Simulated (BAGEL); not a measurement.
**CH4BNO− (SMILES [BH2-]NC=O): ROHF/6-311+G(d,p) (density fitting with qzvpp-jkfit)**

What is the energy change on altering one bond length of CH4BNO− at ROHF/6-311+G** (density fitting with qzvpp-jkfit)? 

The results are computed with BAGEL 1.2.2.

## (1) The molecule

CH4BNO− has 8 atoms, charge -1, and is taken as a doublet. As SMILES, `[BH2-]NC=O`. The shape is that of a GFN2-xTB optimisation. This is one conformer, not always the lowest.

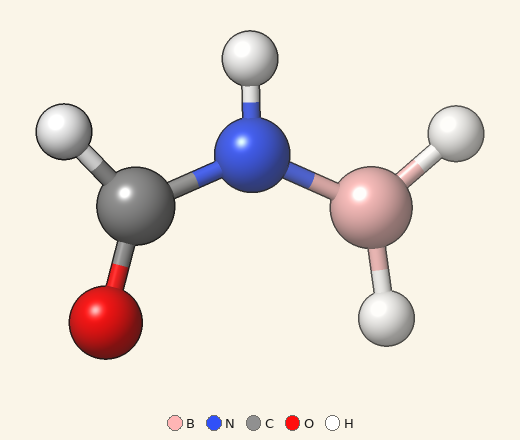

The structure, seen from a chosen angle (boron pink, nitrogen blue, carbon grey, oxygen red, hydrogen white).

## (2) A single-point energy at ROHF/6-311+G(d,p) (density fitting with qzvpp-jkfit)

calc.json reads:

```json
{ "bagel" : [

{
  "title" : "molecule",
  "basis" : "6-311+gss.json",
  "df_basis" : "qzvpp-jkfit",
  "angstrom" : true,
  "geometry" : [
    { "atom" : "B", "xyz" : [      -0.378840,       1.193730,      -0.384980 ] },
    { "atom" : "N", "xyz" : [       0.373680,       0.078060,       0.077210 ] },
    { "atom" : "C", "xyz" : [       0.065520,      -1.239200,       0.328340 ] },
    { "atom" : "O", "xyz" : [      -1.057980,      -1.806170,       0.189110 ] },
    { "atom" : "H", "xyz" : [       0.220350,       2.225190,      -0.510600 ] },
    { "atom" : "H", "xyz" : [      -1.523770,       1.105570,      -0.655760 ] },
    { "atom" : "H", "xyz" : [       1.350860,       0.264020,       0.268590 ] },
    { "atom" : "H", "xyz" : [       0.950190,      -1.821200,       0.688070 ] }
  ]
},

{ "title" : "rohf", "charge" : -1, "nopen" : 1 },

{ "title" : "print", "file" : "orbitals.molden", "orbitals" : true }

]}
```

The basis set 6-311+G** is read from a file made from the Basis Set Exchange's data (not shown).

Command:

```console
$ BAGEL_NUM_THREADS=1 BAGEL calc.json > calc.out
```

The log of the run:

```text
* using 1 threads per process

  ===============================================================
  ===============================================================

  *** Geometry ***

  { "atom" : "B", "xyz" : [     -0.715904,      2.255823,     -0.727507 ] },
  { "atom" : "N", "xyz" : [      0.706153,      0.147512,      0.145906 ] },
  { "atom" : "C", "xyz" : [      0.123815,     -2.341749,      0.620473 ] },
  { "atom" : "O", "xyz" : [     -1.999292,     -3.413167,      0.357366 ] },
  { "atom" : "H", "xyz" : [      0.416401,      4.205000,     -0.964894 ] },
  { "atom" : "H", "xyz" : [     -2.879508,      2.089225,     -1.239207 ] },
  { "atom" : "H", "xyz" : [      2.552755,      0.498925,      0.507562 ] },
  { "atom" : "H", "xyz" : [      1.795599,     -3.441569,      1.300264 ] },

  Number of auxiliary basis functions:      376

  Since a DF basis is specified, we compute 2- and 3-index integrals:
    o Being stored without compression. Storage requirement is 0.038 GB

  Number of basis functions:      112
  Number of electrons      :       30

    * METHOD: MOLECULE                             0.18

  *** Open-shell HF ***

  === Nuclear Repulsion ===
   103.1700025141

      * DIIS with orbital gradients will be used.

  === ROHF iteration (6-311+gss.json) ===
      0       -193.70455390          0.06608328           0.11
      1       -193.51919919          0.07874101           0.10
      2       -193.67443331          0.06814292           0.11
      3       -194.18741439          0.00971749           0.11
      4       -194.20554849          0.00292070           0.11
      5       -194.20875199          0.00165866           0.11
      6       -194.21114969          0.00159798           0.11
      7       -194.21386438          0.00145884           0.11
      8       -194.21807865          0.00127717           0.10
      9       -194.22289054          0.00061693           0.10
[... 28 lines of this table left out ...]
     38       -194.22456664          0.00000002           0.11
     39       -194.22456664          0.00000002           0.11
     40       -194.22456664          0.00000001           0.10
     41       -194.22456664          0.00000001           0.11
    * SCF iteration converged.

    * S^2 (ROHF) is 0.7500

    * Permanent dipole moment:
           (   -2.068682,     1.888367,    -0.791453) a.u.

    * METHOD: ROHF                                 4.61

    * METHOD: PRINT                                0.03

  ===============================================================
```

Run time: 5.1 s. Hardware: 1 thread of Arm Neoverse V1, shared host; peak memory 0.12 GiB.

## (3) The distorted shape at the same level

input.json reads:

```json
{ "bagel" : [

{
  "title" : "molecule",
  "basis" : "6-311+gss.json",
  "df_basis" : "qzvpp-jkfit",
  "angstrom" : true,
  "geometry" : [
    { "atom" : "B", "xyz" : [      -0.468726,       1.038999,      -0.366136 ] },
    { "atom" : "N", "xyz" : [       0.283794,      -0.076671,       0.096054 ] },
    { "atom" : "C", "xyz" : [      -0.024366,      -1.393931,       0.347184 ] },
    { "atom" : "O", "xyz" : [      -1.147866,      -1.960901,       0.207954 ] },
    { "atom" : "H", "xyz" : [       0.220350,       2.225190,      -0.510600 ] },
    { "atom" : "H", "xyz" : [      -1.613656,       0.950839,      -0.636916 ] },
    { "atom" : "H", "xyz" : [       1.260974,       0.109289,       0.287434 ] },
    { "atom" : "H", "xyz" : [       0.860304,      -1.975931,       0.706914 ] }
  ]
},

{
  "title" : "rohf",
  "charge" : -1,
  "nopen" : 1
},

{
  "title" : "print",
  "file" : "orbitals.molden",
  "orbitals" : true
}

]}
```

The basis set 6-311+G** is read from a file made from the Basis Set Exchange's data (not shown).

Command:

```console
$ BAGEL_NUM_THREADS=1 BAGEL input.json > input.out
```

The log of the run:

```text
* using 1 threads per process

  ===============================================================
  ===============================================================

  *** Geometry ***

  { "atom" : "B", "xyz" : [     -0.885764,      1.963424,     -0.691897 ] },
  { "atom" : "N", "xyz" : [      0.536293,     -0.144887,      0.181516 ] },
  { "atom" : "C", "xyz" : [     -0.046045,     -2.634148,      0.656083 ] },
  { "atom" : "O", "xyz" : [     -2.169152,     -3.705566,      0.392976 ] },
  { "atom" : "H", "xyz" : [      0.416401,      4.205000,     -0.964894 ] },
  { "atom" : "H", "xyz" : [     -3.049368,      1.796825,     -1.203597 ] },
  { "atom" : "H", "xyz" : [      2.382896,      0.206526,      0.543172 ] },
  { "atom" : "H", "xyz" : [      1.625739,     -3.733968,      1.335874 ] },

  Number of auxiliary basis functions:      376

  Since a DF basis is specified, we compute 2- and 3-index integrals:
    o Being stored without compression. Storage requirement is 0.038 GB

  Number of basis functions:      112
  Number of electrons      :       30

    * METHOD: MOLECULE                             0.18

  *** Open-shell HF ***

  === Nuclear Repulsion ===
   102.6703754285

      * DIIS with orbital gradients will be used.

  === ROHF iteration (6-311+gss.json) ===
      0       -193.68312567          0.06648527           0.09
      1       -193.47740977          0.07985701           0.10
      2       -193.64782753          0.06912194           0.10
      3       -194.17647846          0.00999247           0.10
      4       -194.19581949          0.00298603           0.10
      5       -194.19912019          0.00166812           0.10
      6       -194.20147753          0.00156657           0.10
      7       -194.20406012          0.00140524           0.10
      8       -194.20796282          0.00123429           0.11
      9       -194.21225228          0.00067207           0.11
[... 23 lines of this table left out ...]
     33       -194.21429420          0.00000004           0.11
     34       -194.21429420          0.00000002           0.11
     35       -194.21429420          0.00000001           0.11
     36       -194.21429420          0.00000001           0.11
    * SCF iteration converged.

    * S^2 (ROHF) is 0.7500

    * Permanent dipole moment:
           (   -1.946263,     1.912455,    -0.862395) a.u.

    * METHOD: ROHF                                 4.18

    * METHOD: PRINT                                0.03

  ===============================================================
```

Run time: 4.8 s. Hardware: 1 thread of Arm Neoverse V1, shared host; peak memory 0.12 GiB.

## (4) Results

At ROHF/6-311+G** (density fitting with qzvpp-jkfit):

| quantity | value |
| --- | --- |
| first shape: total energy | -194.22457 Eh |
| first shape: ⟨S²⟩ | 0.750 |
| distorted shape: total energy | -194.21429 Eh |
| distorted shape: ⟨S²⟩ | 0.750 |
| energy change with the B1–H5 bond stretched from 1.199 to 1.379 Å | 0.280 eV |

**Reading.** With the B1–H5 bond stretched from 1.199 to 1.379 Å the energy rises by 0.28 eV (27.0 kJ/mol). The first shape isn't relaxed at this level, so the change isn't measured from a minimum.
